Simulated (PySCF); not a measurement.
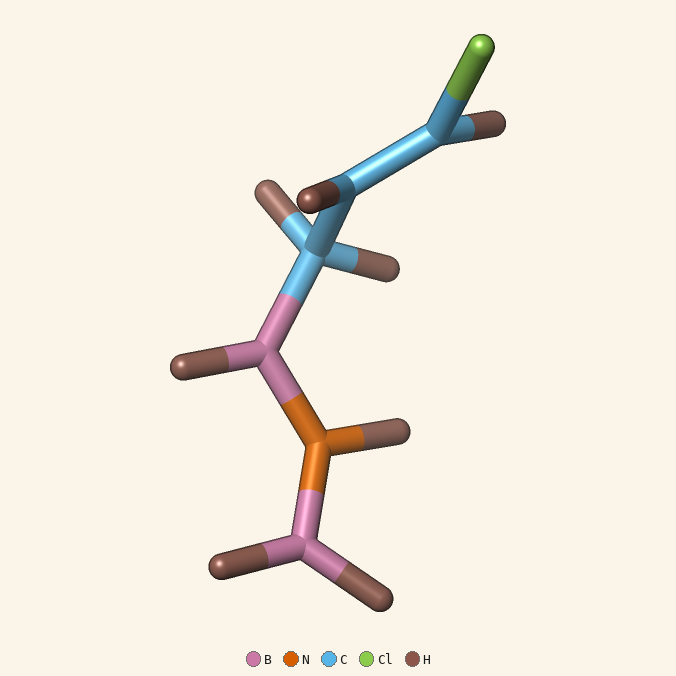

Geometry: a frame of a GFN2-xTB molecular-dynamics simulation, not a minimum. Properties computed with PBE0/pcSseg-1, gas phase (PySCF 2.14.0).

Predict the main results.

The species is C3H8B2ClN (`BNBC/C=C/Cl`).
- dipole moment: 1.98 D
- HOMO energy (Kohn–Sham orbital): −7.23 eV
- LUMO energy (Kohn–Sham orbital): −1.36 eV
- HOMO–LUMO gap: 5.86 eV

Cost: the PBE0/pcSseg-1 NMR shielding run behind this (15 atoms in its input) took 80 s of wall time on one thread (processor not recorded).
